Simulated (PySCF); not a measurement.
# NMR shielding calculation, with input and output: C$_{3}$H$_{6}$N$_{2}$O$_{2}$Si

The run: NMR shielding calculation of C$_{3}$H$_{6}$N$_{2}$O$_{2}$Si, SMILES COc1nnc([SiH3])o1. Method and program: GIAO PBE0/pcSseg-1 NMR shielding, non-relativistic, gas phase (PySCF 2.14.0).

Some settings of this run were made unusual or wrong on purpose. The geometry comes from this level: GFN2-xTB. Figures and captions count atoms from 1; the log counts them from 0 in places.

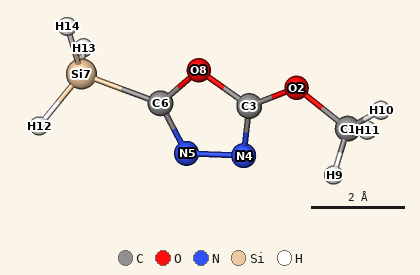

The input geometry (ball-and-stick view, seen at a tilt; atoms are numbered from 1 in the order of the input).

## The input
```
{"job": {"kind": "nmr", "xc": "PBE0", "basis": "pcSseg-1", "pop": false, "scf": {"aux": "cc-pvdz-ri", "max_cycle": 85}}, "charge": 0, "multiplicity": 1}
C      3.015649     0.444093     0.535041
O      1.751723     0.774978     1.094115
C      0.730179     0.205902     0.486998
N      0.743378    -0.608932    -0.518399
N     -0.551604    -0.919373    -0.759557
C     -1.281034    -0.288250     0.093650
Si    -3.151312    -0.298644     0.260597
O     -0.507236     0.464467     0.937083
H      3.145459    -0.638974     0.499128
H      3.755478     0.900451     1.188186
H      3.099328     0.843158    -0.477711
H     -3.598392    -1.679328     0.108017
H     -3.703389     0.568669    -0.780125
H     -3.448906     0.231310     1.590838
```

The first line tells a small driver script what to run in PySCF; the rest is the geometry in Å.

Run on 1 CPU thread, shared host.

Launch command:
```bash
OMP_NUM_THREADS=1 python <driver script> task.json out
```

## The program's output
```
final grid: 122184 points
cycle   1  E = -666.6678604599  dE =  1.517e+00  |g| = 6.856e-01  |ddm| = 3.489e+00
cycle   2  E = -666.5962523184  dE =  7.161e-02  |g| = 9.422e-01  |ddm| = 8.920e-01
cycle   3  E = -666.7533084295  dE = -1.571e-01  |g| = 8.836e-02  |ddm| = 5.339e-01
cycle   4  E = -666.7537396202  dE = -4.312e-04  |g| = 7.289e-02  |ddm| = 9.685e-02
cycle   5  E = -666.7548373985  dE = -1.098e-03  |g| = 1.080e-02  |ddm| = 5.527e-02
cycle   6  E = -666.7548580544  dE = -2.066e-05  |g| = 3.675e-03  |ddm| = 9.297e-03
cycle   7  E = -666.7548604065  dE = -2.352e-06  |g| = 1.248e-03  |ddm| = 2.926e-03
cycle   8  E = -666.7548607161  dE = -3.095e-07  |g| = 2.405e-04  |ddm| = 1.007e-03
cycle   9  E = -666.7548607261  dE = -1.006e-08  |g| = 1.013e-04  |ddm| = 2.190e-04
cycle  10  E = -666.7548607279  dE = -1.796e-09  |g| = 3.560e-05  |ddm| = 7.909e-05
cycle  11  E = -666.7548607281  dE = -2.344e-10  |g| = 8.413e-06  |ddm| = 2.505e-05
converged SCF energy = -666.7548607281

GIAO shielding tensors (ppm)
atom      isotropic    diamagn.    paramagn.     s11        s22        s33       span
  0 C      126.770     243.886    -117.116     99.510    101.679    179.121     79.611
  1 O      235.940     397.292    -161.352    119.625    288.163    300.032    180.407
  2 C        9.205     255.054    -245.849    -61.418     37.644     51.390    112.808
  3 N      -23.843     330.383    -354.226   -202.766    -47.268    178.506    381.272
  4 N     -111.256     327.225    -438.481   -370.008   -126.126    162.366    532.374
  5 C       24.924     256.545    -231.621    -65.247     57.350     82.668    147.915
  6 Si     435.954     879.697    -443.743    421.431    433.914    452.517     31.085
  7 O       17.618     402.447    -384.830    -63.963    -49.424    166.240    230.203
  8 H       27.202      28.575      -1.374     23.702     25.224     32.678      8.976
  9 H       27.434      26.985       0.449     23.264     25.923     33.115      9.851
 10 H       27.402      28.882      -1.480     24.200     24.820     33.185      8.986
 11 H       27.170      27.689      -0.519     23.722     25.715     32.073      8.350
 12 H       27.170      27.940      -0.770     24.058     25.217     32.235      8.176
 13 H       27.279      28.247      -0.968     23.583     26.422     31.832      8.249
```

## What the run reported

```json
{"quantity": "outcome", "value": "converged"}
{"quantity": "total energy", "value": "−666.754861 hartree"}
{"quantity": "HOMO", "value": "−7.41 eV"}
{"quantity": "LUMO", "value": "−0.56 eV"}
{"quantity": "dipole moment", "value": "1.96 D"}
{"quantity": "isotropic shielding, C", "value": "9.2 to 126.8 ppm"}
{"quantity": "isotropic shielding, O", "value": "17.6 to 235.9 ppm"}
{"quantity": "isotropic shielding, N", "value": "−111.3 to −23.8 ppm"}
{"quantity": "isotropic shielding, Si", "value": "436.0 ppm"}
{"quantity": "isotropic shielding, H", "value": "27.2 to 27.4 ppm"}
{"quantity": "wall time", "value": "16 s"}
{"quantity": "peak memory", "value": "0.83 GiB"}
```

Some settings of this run were drawn to be unusual or wrong. It converged; results that depend on the unusual settings are not reference values.

Hardware: one thread of Arm Neoverse V2. The machine was shared with other jobs.
